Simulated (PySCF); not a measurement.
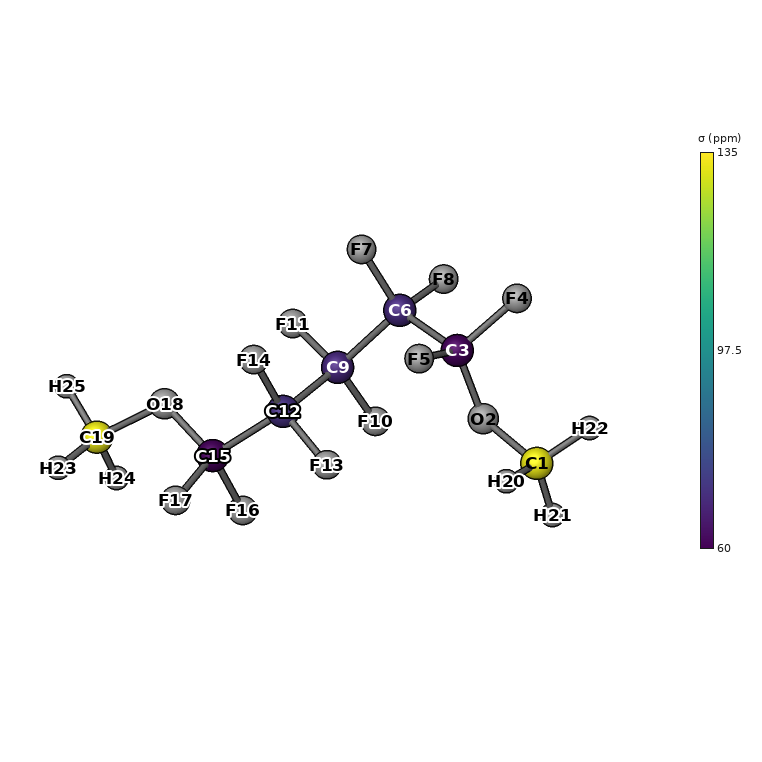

Atoms are coloured by their isotropic NMR shieldings (C only, the others grey). The computed structure is the end point of a GFN2-xTB optimisation. No frequency run is at hand to confirm it as a minimum. Level of theory: GIAO KT3/pcSseg-1 NMR shielding, non-relativistic, gas phase (PySCF 2.14.0).

Which C atom is the most shielded (lowest chemical shift)?

C1, C19 (132.1 ppm).

Which C atom is the least shielded (highest chemical shift)?

C15 (61.0 ppm).

How wide is the range of C shifts?

71.1 ppm.

Give the isotropic NMR shieldings of the C atoms atom by atom.

```csv
atom,σ (ppm)
C1,132.1
C3,61.3
C6,69.6
C9,68.9
C12,70.6
C15,61.0
C19,132.1
```

Cost: the KT3/pcSseg-1 NMR shielding run behind this (25 atoms in its input) took 36 s (wall time) on one thread of Intel Xeon Platinum 8375C, with a peak memory of 0.6 GiB. The host was shared, so the time is rough.
